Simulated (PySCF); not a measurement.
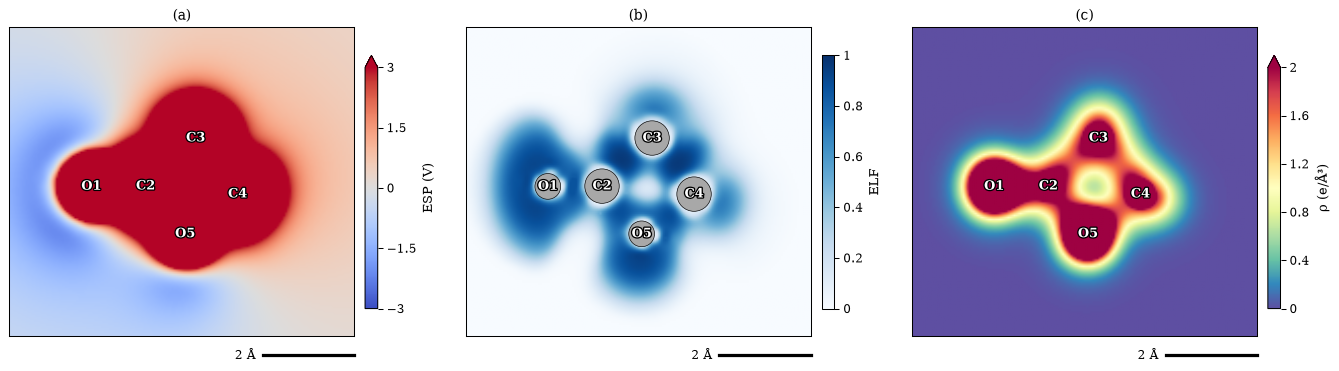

Figure. C₃H₄O₂. (a) molecular electrostatic potential; (b) ELF; (c) electron density on the plane of atoms O1, C2 and O5. Grey discs cover the atomic cores in the ELF map.

Geometry: GFN2-xTB.

Level of theory: PBE0/pcSseg-1, SCF density, gas phase, non-relativistic (PySCF).

```xyz
9

O     2.2734   -0.5570   -0.1788
C     1.0980   -0.4069   -0.1248
C     0.1466    0.7341    0.1935
C    -0.9220   -0.3298   -0.0817
O     0.1038   -1.3021   -0.3548
H     0.2058    1.1035    1.2134
H     0.1872    1.5662   -0.5037
H    -1.5489   -0.1680   -0.9591
H    -1.5304   -0.6339    0.7707
```

What do the fields say about this system?

Answer.
- The plane passes through O and C nuclei.
- C–O (1.19 Å): the density is about 3.5 e/Å³ at the midpoint; the ELF peaks at about 0.85 between the atoms; a multiple bond.
- C–C (1.52 Å): ρ at the midpoint is about 1.7 e/Å³; the ELF peaks at about 0.95 between the atoms (a covalent bond).
- C–O (1.36 Å): ρ is about 2.4 e/Å³ halfway, with its minimum of 2.1 e/Å³ about 0.5 Å from C; the ELF peaks at about 0.90 between the atoms (a polar covalent bond).
- The ELF also peaks beside O5 and O1, away from the bonds: lone-pair regions.
- Outside the dense part of the molecule the potential is most negative (−2.1 V) near O1.

The PBE0/pcSseg-1 NMR shielding run behind this (9 atoms in its input) took 14 s of wall time on one thread of Arm Neoverse N1, with a peak memory of 0.49 GiB. The host was shared with other jobs, which can slow a run.
